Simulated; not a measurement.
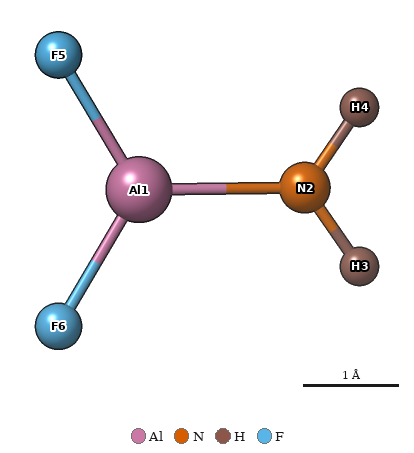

**Figure 1.** The input geometry (ball-and-stick view, seen on its broad side; atoms are numbered from 1 in the order of the input). Sticks mark near contacts. Bond lengths as drawn: Al–F 1.67 Å, Al–N 1.76 Å and H–N 1.02 Å.

## AlNH₂F₂: molecular dynamics (part 1 of 4)

The run: molecular dynamics of AlNH₂F₂. Method and program: RKS PBE/def2-SVP.

It belongs to a series of runs on one base structure; here: dynamics from the start. Figures and captions count atoms from 1; the log counts them from 0 in places.

**The input**
```yaml
crystal:
  periodic: [false, false, false]
  atoms:
    - { symbol: Al, position_ang: [0.0, 0.0, 0.065388] }
    - { symbol: "N", position_ang: [0.0, -1.0e-06, 1.827179] }
    - { symbol: H, position_ang: [-0.837567, -0.068252, 2.407265] }
    - { symbol: H, position_ang: [0.837567, 0.068253, 2.407265] }
    - { symbol: F, position_ang: [1.429371, 0.117185, -0.788549] }
    - { symbol: F, position_ang: [-1.429371, -0.117184, -0.788549] }
basis:
  gaussian: { orbitals: def2-SVP }
hamiltonian:
  xc: pbe
md:
  timestep: 1.0
  n_steps: 250
  ensemble: nve
  temperature: 400.0
  initial_velocities: maxwell_boltzmann
  seed: 324004
  masses: [{ species: H, mass: 10.0 }]
```

Launched with:
```bash
dft run input.yaml --threads 1 --pin off --max-ram 2048MiB --backend cpu --events-out ev --progress --plain --runs-dir out
```

**Log**
```
Engine: dft, x86_64-unknown-linux-gnu
Functional definition: PBE
  parameter kappa = 0.804
  parameter beta = 0.06672455060314922
  exchange = pbe_x(kappa = kappa, mu = beta*pi^2/3)
  correlation = pbe_c(beta = beta)
777 factors; their error is unknown
mean field evaluation 1: about -13528.0863 eV, gradient 8.0e1 eV
mean field evaluation 2: about -13486.8831 eV, gradient 1.5e2 eV
mean field evaluation 4: about -13539.4236 eV, gradient 1.7e1 eV
mean field evaluation 8: about -13539.8813 eV, gradient 1.2e-1 eV
mean field evaluation 16: about -13539.8813 eV, gradient 1.6e-5 eV
mean field -13539.88131041 eV, -497.5814604962 hartree, gradient 1.6e-5 eV, S^2 0.000000; 0 other end points of the search recorded, 0 dependent functions left out
the calculation of the forces begins
reference -13539.88134873 eV, -497.5814619046 hartree; 20, 20 occupied and 50, 50 virtual orbitals, 777 factors
md step     0: t =     0.00 fs  T =   400.0 K  F+E_penalty+E_count = -13539.88131041 eV  E_kin = 0.206816 eV  conserved = -13539.67449441 eV  (26 SCF iters)
these checks for a lower state are left out or cut short: starts, cluster_reference, orbital_swaps, neighbouring_geometries, increment
777 factors; their error is unknown
mean field -13539.87839744 eV, -497.5813534466 hartree, gradient 1.7e-5 eV, S^2 0.000000; 0 other end points of the search recorded, 0 dependent functions left out
the calculation of the forces begins
reference -13539.87843572 eV, -497.5813548536 hartree; 20, 20 occupied and 50, 50 virtual orbitals, 777 factors
md step     1: t =     1.00 fs  T =   394.4 K  F+E_penalty+E_count = -13539.87839744 eV  E_kin = 0.203930 eV  conserved = -13539.67446732 eV  (28 SCF iters)
[... from here on the SCF iterations and repeated set-up lines of each step are left out, up to the last step ...]
md step     2: t =     2.00 fs  T =   378.3 K  F+E_penalty+E_count = -13539.87001554 eV  E_kin = 0.195606 eV  conserved = -13539.67440925 eV  (28 SCF iters)
md step     3: t =     3.00 fs  T =   353.4 K  F+E_penalty+E_count = -13539.85705184 eV  E_kin = 0.182723 eV  conserved = -13539.67432841 eV  (28 SCF iters)
md step     4: t =     4.00 fs  T =   322.1 K  F+E_penalty+E_count = -13539.84076092 eV  E_kin = 0.166525 eV  conserved = -13539.67423547 eV  (28 SCF iters)
md step     5: t =     5.00 fs  T =   287.1 K  F+E_penalty+E_count = -13539.82259519 eV  E_kin = 0.148453 eV  conserved = -13539.67414215 eV  (28 SCF iters)
md step     6: t =     6.00 fs  T =   251.4 K  F+E_penalty+E_count = -13539.80402005 eV  E_kin = 0.129961 eV  conserved = -13539.67405905 eV  (27 SCF iters)
md step     7: t =     7.00 fs  T =   217.3 K  F+E_penalty+E_count = -13539.78634554 eV  E_kin = 0.112352 eV  conserved = -13539.67399402 eV  (27 SCF iters)
md step     8: t =     8.00 fs  T =   186.9 K  F+E_penalty+E_count = -13539.77060158 eV  E_kin = 0.096651 eV  conserved = -13539.67395050 eV  (28 SCF iters)
md step     9: t =     9.00 fs  T =   161.6 K  F+E_penalty+E_count = -13539.75747736 eV  E_kin = 0.083549 eV  conserved = -13539.67392881 eV  (28 SCF iters)
md step    10: t =    10.00 fs  T =   142.0 K  F+E_penalty+E_count = -13539.74732220 eV  E_kin = 0.073397 eV  conserved = -13539.67392503 eV  (28 SCF iters)
md step    11: t =    11.00 fs  T =   128.2 K  F+E_penalty+E_count = -13539.74019990 eV  E_kin = 0.066266 eV  conserved = -13539.67393417 eV  (28 SCF iters)
md step    12: t =    12.00 fs  T =   119.9 K  F+E_penalty+E_count = -13539.73596520 eV  E_kin = 0.062014 eV  conserved = -13539.67395151 eV  (28 SCF iters)
md step    13: t =    13.00 fs  T =   116.7 K  F+E_penalty+E_count = -13539.73433562 eV  E_kin = 0.060361 eV  conserved = -13539.67397420 eV  (28 SCF iters)
md step    14: t =    14.00 fs  T =   117.9 K  F+E_penalty+E_count = -13539.73493753 eV  E_kin = 0.060936 eV  conserved = -13539.67400137 eV  (28 SCF iters)
md step    15: t =    15.00 fs  T =   122.4 K  F+E_penalty+E_count = -13539.73732253 eV  E_kin = 0.063289 eV  conserved = -13539.67403372 eV  (28 SCF iters)
md step    16: t =    16.00 fs  T =   129.4 K  F+E_penalty+E_count = -13539.74096362 eV  E_kin = 0.066893 eV  conserved = -13539.67407079 eV  (28 SCF iters)
md step    17: t =    17.00 fs  T =   137.6 K  F+E_penalty+E_count = -13539.74525765 eV  E_kin = 0.071146 eV  conserved = -13539.67411176 eV  (28 SCF iters)
md step    18: t =    18.00 fs  T =   145.8 K  F+E_penalty+E_count = -13539.74954623 eV  E_kin = 0.075393 eV  conserved = -13539.67415296 eV  (26 SCF iters)
md step    19: t =    19.00 fs  T =   152.8 K  F+E_penalty+E_count = -13539.75317126 eV  E_kin = 0.078982 eV  conserved = -13539.67418952 eV  (28 SCF iters)
md step    20: t =    20.00 fs  T =   157.3 K  F+E_penalty+E_count = -13539.75555427 eV  E_kin = 0.081339 eV  conserved = -13539.67421570 eV  (28 SCF iters)
md step    21: t =    21.00 fs  T =   158.7 K  F+E_penalty+E_count = -13539.75628578 eV  E_kin = 0.082059 eV  conserved = -13539.67422679 eV  (28 SCF iters)
md step    22: t =    22.00 fs  T =   156.6 K  F+E_penalty+E_count = -13539.75520064 eV  E_kin = 0.080981 eV  conserved = -13539.67421965 eV  (28 SCF iters)
md step    23: t =    23.00 fs  T =   151.3 K  F+E_penalty+E_count = -13539.75242353 eV  E_kin = 0.078229 eV  conserved = -13539.67419419 eV  (28 SCF iters)
md step    24: t =    24.00 fs  T =   143.5 K  F+E_penalty+E_count = -13539.74837151 eV  E_kin = 0.074219 eV  conserved = -13539.67415287 eV  (28 SCF iters)
md step    25: t =    25.00 fs  T =   134.6 K  F+E_penalty+E_count = -13539.74371401 eV  E_kin = 0.069614 eV  conserved = -13539.67410047 eV  (28 SCF iters)
md step    26: t =    26.00 fs  T =   126.2 K  F+E_penalty+E_count = -13539.73929581 eV  E_kin = 0.065252 eV  conserved = -13539.67404341 eV  (28 SCF iters)
md step    27: t =    27.00 fs  T =   120.0 K  F+E_penalty+E_count = -13539.73603403 eV  E_kin = 0.062045 eV  conserved = -13539.67398889 eV  (28 SCF iters)
md step    28: t =    28.00 fs  T =   117.7 K  F+E_penalty+E_count = -13539.73480284 eV  E_kin = 0.060859 eV  conserved = -13539.67394401 eV  (28 SCF iters)
md step    29: t =    29.00 fs  T =   120.7 K  F+E_penalty+E_count = -13539.73632019 eV  E_kin = 0.062405 eV  conserved = -13539.67391494 eV  (28 SCF iters)
md step    30: t =    30.00 fs  T =   129.9 K  F+E_penalty+E_count = -13539.74104994 eV  E_kin = 0.067144 eV  conserved = -13539.67390618 eV  (28 SCF iters)
md step    31: t =    31.00 fs  T =   145.5 K  F+E_penalty+E_count = -13539.74913122 eV  E_kin = 0.075211 eV  conserved = -13539.67392004 eV  (28 SCF iters)
md step    32: t =    32.00 fs  T =   167.1 K  F+E_penalty+E_count = -13539.76034314 eV  E_kin = 0.086387 eV  conserved = -13539.67395636 eV  (28 SCF iters)
md step    33: t =    33.00 fs  T =   193.6 K  F+E_penalty+E_count = -13539.77410902 eV  E_kin = 0.100096 eV  conserved = -13539.67401257 eV  (28 SCF iters)
md step    34: t =    34.00 fs  T =   223.3 K  F+E_penalty+E_count = -13539.78953891 eV  E_kin = 0.115455 eV  conserved = -13539.67408387 eV  (28 SCF iters)
md step    35: t =    35.00 fs  T =   254.0 K  F+E_penalty+E_count = -13539.80550555 eV  E_kin = 0.131341 eV  conserved = -13539.67416436 eV  (28 SCF iters)
md step    36: t =    36.00 fs  T =   283.3 K  F+E_penalty+E_count = -13539.82074263 eV  E_kin = 0.146496 eV  conserved = -13539.67424697 eV  (28 SCF iters)
md step    37: t =    37.00 fs  T =   308.7 K  F+E_penalty+E_count = -13539.83395709 eV  E_kin = 0.159633 eV  conserved = -13539.67432454 eV  (26 SCF iters)
md step    38: t =    38.00 fs  T =   327.9 K  F+E_penalty+E_count = -13539.84394407 eV  E_kin = 0.169554 eV  conserved = -13539.67439011 eV  (28 SCF iters)
md step    39: t =    39.00 fs  T =   339.0 K  F+E_penalty+E_count = -13539.84969795 eV  E_kin = 0.175261 eV  conserved = -13539.67443728 eV  (28 SCF iters)
md step    40: t =    40.00 fs  T =   340.5 K  F+E_penalty+E_count = -13539.85051423 eV  E_kin = 0.176054 eV  conserved = -13539.67446044 eV  (28 SCF iters)
md step    41: t =    41.00 fs  T =   331.9 K  F+E_penalty+E_count = -13539.84607784 eV  E_kin = 0.171623 eV  conserved = -13539.67445510 eV  (28 SCF iters)
md step    42: t =    42.00 fs  T =   313.5 K  F+E_penalty+E_count = -13539.83653146 eV  E_kin = 0.162113 eV  conserved = -13539.67441873 eV  (28 SCF iters)
md step    43: t =    43.00 fs  T =   286.6 K  F+E_penalty+E_count = -13539.82251264 eV  E_kin = 0.148161 eV  conserved = -13539.67435126 eV  (28 SCF iters)
md step    44: t =    44.00 fs  T =   253.2 K  F+E_penalty+E_count = -13539.80514715 eV  E_kin = 0.130890 eV  conserved = -13539.67425674 eV  (28 SCF iters)
md step    45: t =    45.00 fs  T =   216.3 K  F+E_penalty+E_count = -13539.78598116 eV  E_kin = 0.111838 eV  conserved = -13539.67414352 eV  (28 SCF iters)
md step    46: t =    46.00 fs  T =   179.5 K  F+E_penalty+E_count = -13539.76684481 eV  E_kin = 0.092820 eV  conserved = -13539.67402433 eV  (28 SCF iters)
md step    47: t =    47.00 fs  T =   146.5 K  F+E_penalty+E_count = -13539.74964857 eV  E_kin = 0.075733 eV  conserved = -13539.67391508 eV  (28 SCF iters)
md step    48: t =    48.00 fs  T =   120.5 K  F+E_penalty+E_count = -13539.73613304 eV  E_kin = 0.062301 eV  conserved = -13539.67383230 eV  (28 SCF iters)
md step    49: t =    49.00 fs  T =   104.1 K  F+E_penalty+E_count = -13539.72761191 eV  E_kin = 0.053822 eV  conserved = -13539.67378970 eV  (28 SCF iters)
md step    50: t =    50.00 fs  T =    98.6 K  F+E_penalty+E_count = -13539.72476055 eV  E_kin = 0.050966 eV  conserved = -13539.67379476 eV  (28 SCF iters)
md step    51: t =    51.00 fs  T =   103.8 K  F+E_penalty+E_count = -13539.72750213 eV  E_kin = 0.053656 eV  conserved = -13539.67384651 eV  (28 SCF iters)
md step    52: t =    52.00 fs  T =   118.2 K  F+E_penalty+E_count = -13539.73502378 eV  E_kin = 0.061088 eV  conserved = -13539.67393542 eV  (28 SCF iters)
md step    53: t =    53.00 fs  T =   139.0 K  F+E_penalty+E_count = -13539.74592383 eV  E_kin = 0.071878 eV  conserved = -13539.67404596 eV  (28 SCF iters)
md step    54: t =    54.00 fs  T =   163.0 K  F+E_penalty+E_count = -13539.75845477 eV  E_kin = 0.084295 eV  conserved = -13539.67415990 eV  (28 SCF iters)
md step    55: t =    55.00 fs  T =   186.7 K  F+E_penalty+E_count = -13539.77080647 eV  E_kin = 0.096546 eV  conserved = -13539.67426046 eV  (28 SCF iters)
md step    56: t =    56.00 fs  T =   207.0 K  F+E_penalty+E_count = -13539.78136891 eV  E_kin = 0.107034 eV  conserved = -13539.67433517 eV  (26 SCF iters)
md step    57: t =    57.00 fs  T =   221.6 K  F+E_penalty+E_count = -13539.78893054 eV  E_kin = 0.114554 eV  conserved = -13539.67437702 eV  (28 SCF iters)
md step    58: t =    58.00 fs  T =   229.0 K  F+E_penalty+E_count = -13539.79279279 eV  E_kin = 0.118409 eV  conserved = -13539.67438414 eV  (28 SCF iters)
md step    59: t =    59.00 fs  T =   229.1 K  F+E_penalty+E_count = -13539.79280388 eV  E_kin = 0.118445 eV  conserved = -13539.67435885 eV  (28 SCF iters)
md step    60: t =    60.00 fs  T =   222.5 K  F+E_penalty+E_count = -13539.78932649 eV  E_kin = 0.115020 eV  conserved = -13539.67430645 eV  (28 SCF iters)
md step    61: t =    61.00 fs  T =   210.7 K  F+E_penalty+E_count = -13539.78315697 eV  E_kin = 0.108923 eV  conserved = -13539.67423436 eV  (28 SCF iters)
md step    62: t =    62.00 fs  T =   195.8 K  F+E_penalty+E_count = -13539.77540939 eV  E_kin = 0.101258 eV  conserved = -13539.67415149 eV  (28 SCF iters)
md step    63: t =    63.00 fs  T =   180.5 K  F+E_penalty+E_count = -13539.76737493 eV  E_kin = 0.093307 eV  conserved = -13539.67406765 eV  (28 SCF iters)
md step    64: t =    64.00 fs  T =   167.1 K  F+E_penalty+E_count = -13539.76036682 eV  E_kin = 0.086374 eV  conserved = -13539.67399265 eV  (28 SCF iters)
md step    65: t =    65.00 fs  T =   157.9 K  F+E_penalty+E_count = -13539.75556435 eV  E_kin = 0.081629 eV  conserved = -13539.67393535 eV  (28 SCF iters)
md step    66: t =    66.00 fs  T =   154.7 K  F+E_penalty+E_count = -13539.75387249 eV  E_kin = 0.079970 eV  conserved = -13539.67390242 eV  (28 SCF iters)
md step    67: t =    67.00 fs  T =   158.4 K  F+E_penalty+E_count = -13539.75581468 eV  E_kin = 0.081917 eV  conserved = -13539.67389756 eV  (28 SCF iters)
md step    68: t =    68.00 fs  T =   169.3 K  F+E_penalty+E_count = -13539.76147250 eV  E_kin = 0.087551 eV  conserved = -13539.67392100 eV  (28 SCF iters)
md step    69: t =    69.00 fs  T =   186.7 K  F+E_penalty+E_count = -13539.77047955 eV  E_kin = 0.096510 eV  conserved = -13539.67396964 eV  (28 SCF iters)
md step    70: t =    70.00 fs  T =   208.9 K  F+E_penalty+E_count = -13539.78206792 eV  E_kin = 0.108030 eV  conserved = -13539.67403765 eV  (28 SCF iters)
md step    71: t =    71.00 fs  T =   234.1 K  F+E_penalty+E_count = -13539.79515835 eV  E_kin = 0.121041 eV  conserved = -13539.67411741 eV  (28 SCF iters)
md step    72: t =    72.00 fs  T =   259.7 K  F+E_penalty+E_count = -13539.80847968 eV  E_kin = 0.134279 eV  conserved = -13539.67420052 eV  (28 SCF iters)
md step    73: t =    73.00 fs  T =   283.2 K  F+E_penalty+E_count = -13539.82070187 eV  E_kin = 0.146423 eV  conserved = -13539.67427874 eV  (28 SCF iters)
md step    74: t =    74.00 fs  T =   302.1 K  F+E_penalty+E_count = -13539.83056737 eV  E_kin = 0.156223 eV  conserved = -13539.67434474 eV  (28 SCF iters)
md step    75: t =    75.00 fs  T =   314.5 K  F+E_penalty+E_count = -13539.83700920 eV  E_kin = 0.162617 eV  conserved = -13539.67439256 eV  (26 SCF iters)
md step    76: t =    76.00 fs  T =   318.8 K  F+E_penalty+E_count = -13539.83924742 eV  E_kin = 0.164829 eV  conserved = -13539.67441794 eV  (28 SCF iters)
md step    77: t =    77.00 fs  T =   314.2 K  F+E_penalty+E_count = -13539.83685864 eV  E_kin = 0.162440 eV  conserved = -13539.67441853 eV  (28 SCF iters)
md step    78: t =    78.00 fs  T =   300.6 K  F+E_penalty+E_count = -13539.82981518 eV  E_kin = 0.155421 eV  conserved = -13539.67439398 eV  (27 SCF iters)
md step    79: t =    79.00 fs  T =   278.8 K  F+E_penalty+E_count = -13539.81849142 eV  E_kin = 0.144145 eV  conserved = -13539.67434601 eV  (27 SCF iters)
md step    80: t =    80.00 fs  T =   250.2 K  F+E_penalty+E_count = -13539.80363604 eV  E_kin = 0.129358 eV  conserved = -13539.67427853 eV  (27 SCF iters)
md step    81: t =    81.00 fs  T =   216.8 K  F+E_penalty+E_count = -13539.78631021 eV  E_kin = 0.112113 eV  conserved = -13539.67419730 eV  (27 SCF iters)
md step    82: t =    82.00 fs  T =   181.2 K  F+E_penalty+E_count = -13539.76779547 eV  E_kin = 0.093686 eV  conserved = -13539.67410959 eV  (28 SCF iters)
md step    83: t =    83.00 fs  T =   145.9 K  F+E_penalty+E_count = -13539.74947816 eV  E_kin = 0.075455 eV  conserved = -13539.67402290 eV  (28 SCF iters)
md step    84: t =    84.00 fs  T =   113.7 K  F+E_penalty+E_count = -13539.73272478 eV  E_kin = 0.058779 eV  conserved = -13539.67394575 eV  (28 SCF iters)
md step    85: t =    85.00 fs  T =    86.8 K  F+E_penalty+E_count = -13539.71875621 eV  E_kin = 0.044872 eV  conserved = -13539.67388457 eV  (28 SCF iters)
md step    86: t =    86.00 fs  T =    67.1 K  F+E_penalty+E_count = -13539.70854171 eV  E_kin = 0.034697 eV  conserved = -13539.67384430 eV  (28 SCF iters)
md step    87: t =    87.00 fs  T =    55.9 K  F+E_penalty+E_count = -13539.70271891 eV  E_kin = 0.028891 eV  conserved = -13539.67382771 eV  (28 SCF iters)
md step    88: t =    88.00 fs  T =    53.6 K  F+E_penalty+E_count = -13539.70154919 eV  E_kin = 0.027714 eV  conserved = -13539.67383544 eV  (28 SCF iters)
md step    89: t =    89.00 fs  T =    60.0 K  F+E_penalty+E_count = -13539.70491001 eV  E_kin = 0.031044 eV  conserved = -13539.67386589 eV  (28 SCF iters)
md step    90: t =    90.00 fs  T =    74.3 K  F+E_penalty+E_count = -13539.71232262 eV  E_kin = 0.038408 eV  conserved = -13539.67391471 eV  (28 SCF iters)
md step    91: t =    91.00 fs  T =    94.8 K  F+E_penalty+E_count = -13539.72301284 eV  E_kin = 0.049036 eV  conserved = -13539.67397709 eV  (28 SCF iters)
md step    92: t =    92.00 fs  T =   119.8 K  F+E_penalty+E_count = -13539.73599096 eV  E_kin = 0.061944 eV  conserved = -13539.67404715 eV  (28 SCF iters)
md step    93: t =    93.00 fs  T =   147.0 K  F+E_penalty+E_count = -13539.75014588 eV  E_kin = 0.076027 eV  conserved = -13539.67411872 eV  (28 SCF iters)
md step    94: t =    94.00 fs  T =   174.4 K  F+E_penalty+E_count = -13539.76434256 eV  E_kin = 0.090157 eV  conserved = -13539.67418605 eV  (26 SCF iters)
md step    95: t =    95.00 fs  T =   199.7 K  F+E_penalty+E_count = -13539.77751549 eV  E_kin = 0.103272 eV  conserved = -13539.67424376 eV  (28 SCF iters)
md step    96: t =    96.00 fs  T =   221.4 K  F+E_penalty+E_count = -13539.78875337 eV  E_kin = 0.114466 eV  conserved = -13539.67428741 eV  (28 SCF iters)
md step    97: t =    97.00 fs  T =   238.0 K  F+E_penalty+E_count = -13539.79737012 eV  E_kin = 0.123056 eV  conserved = -13539.67431363 eV  (28 SCF iters)
md step    98: t =    98.00 fs  T =   248.8 K  F+E_penalty+E_count = -13539.80295831 eV  E_kin = 0.128638 eV  conserved = -13539.67432042 eV  (28 SCF iters)
md step    99: t =    99.00 fs  T =   253.6 K  F+E_penalty+E_count = -13539.80542038 eV  E_kin = 0.131113 eV  conserved = -13539.67430738 eV  (28 SCF iters)
md step   100: t =   100.00 fs  T =   252.8 K  F+E_penalty+E_count = -13539.80497357 eV  E_kin = 0.130698 eV  conserved = -13539.67427600 eV  (28 SCF iters)
md step   101: t =   101.00 fs  T =   247.4 K  F+E_penalty+E_count = -13539.80212511 eV  E_kin = 0.127895 eV  conserved = -13539.67422968 eV  (28 SCF iters)
md step   102: t =   102.00 fs  T =   238.8 K  F+E_penalty+E_count = -13539.79761755 eV  E_kin = 0.123444 eV  conserved = -13539.67417349 eV  (28 SCF iters)
md step   103: t =   103.00 fs  T =   228.7 K  F+E_penalty+E_count = -13539.79234780 eV  E_kin = 0.118234 eV  conserved = -13539.67411368 eV  (28 SCF iters)
md step   104: t =   104.00 fs  T =   219.0 K  F+E_penalty+E_count = -13539.78726773 eV  E_kin = 0.113211 eV  conserved = -13539.67405701 eV  (28 SCF iters)
md step   105: t =   105.00 fs  T =   211.3 K  F+E_penalty+E_count = -13539.78327717 eV  E_kin = 0.109267 eV  conserved = -13539.67400997 eV  (28 SCF iters)
md step   106: t =   106.00 fs  T =   207.2 K  F+E_penalty+E_count = -13539.78112167 eV  E_kin = 0.107144 eV  conserved = -13539.67397799 eV  (28 SCF iters)
md step   107: t =   107.00 fs  T =   207.6 K  F+E_penalty+E_count = -13539.78130650 eV  E_kin = 0.107342 eV  conserved = -13539.67396498 eV  (28 SCF iters)
md step   108: t =   108.00 fs  T =   212.9 K  F+E_penalty+E_count = -13539.78403544 eV  E_kin = 0.110063 eV  conserved = -13539.67397292 eV  (28 SCF iters)
md step   109: t =   109.00 fs  T =   222.8 K  F+E_penalty+E_count = -13539.78917972 eV  E_kin = 0.115178 eV  conserved = -13539.67400184 eV  (28 SCF iters)
md step   110: t =   110.00 fs  T =   236.4 K  F+E_penalty+E_count = -13539.79627878 eV  E_kin = 0.122229 eV  conserved = -13539.67404978 eV  (28 SCF iters)
md step   111: t =   111.00 fs  T =   252.3 K  F+E_penalty+E_count = -13539.80457271 eV  E_kin = 0.130460 eV  conserved = -13539.67411295 eV  (28 SCF iters)
md step   112: t =   112.00 fs  T =   268.6 K  F+E_penalty+E_count = -13539.81306465 eV  E_kin = 0.138879 eV  conserved = -13539.67418581 eV  (28 SCF iters)
md step   113: t =   113.00 fs  T =   283.1 K  F+E_penalty+E_count = -13539.82061094 eV  E_kin = 0.146350 eV  conserved = -13539.67426131 eV  (26 SCF iters)
md step   114: t =   114.00 fs  T =   293.4 K  F+E_penalty+E_count = -13539.82603556 eV  E_kin = 0.151704 eV  conserved = -13539.67433118 eV  (28 SCF iters)
md step   115: t =   115.00 fs  T =   297.6 K  F+E_penalty+E_count = -13539.82826271 eV  E_kin = 0.153876 eV  conserved = -13539.67438656 eV  (28 SCF iters)
md step   116: t =   116.00 fs  T =   294.1 K  F+E_penalty+E_count = -13539.82645788 eV  E_kin = 0.152039 eV  conserved = -13539.67441888 eV  (28 SCF iters)
md step   117: t =   117.00 fs  T =   281.9 K  F+E_penalty+E_count = -13539.82016185 eV  E_kin = 0.145741 eV  conserved = -13539.67442115 eV  (27 SCF iters)
md step   118: t =   118.00 fs  T =   261.1 K  F+E_penalty+E_count = -13539.80939806 eV  E_kin = 0.135009 eV  conserved = -13539.67438935 eV  (28 SCF iters)
md step   119: t =   119.00 fs  T =   232.9 K  F+E_penalty+E_count = -13539.79473070 eV  E_kin = 0.120407 eV  conserved = -13539.67432400 eV  (28 SCF iters)
md step   120: t =   120.00 fs  T =   199.3 K  F+E_penalty+E_count = -13539.77725193 eV  E_kin = 0.103021 eV  conserved = -13539.67423044 eV  (28 SCF iters)
md step   121: t =   121.00 fs  T =   163.2 K  F+E_penalty+E_count = -13539.75848842 eV  E_kin = 0.084369 eV  conserved = -13539.67411964 eV  (28 SCF iters)
```

Cost: the PBE/def2-SVP dynamics run behind this (6 atoms in its input) took 4.3 min (wall time) on one thread of Intel Xeon Platinum 8488C (Sapphire Rapids), with a peak memory of 0.13 GiB. The host was shared, so the time is rough. The program was a development build.
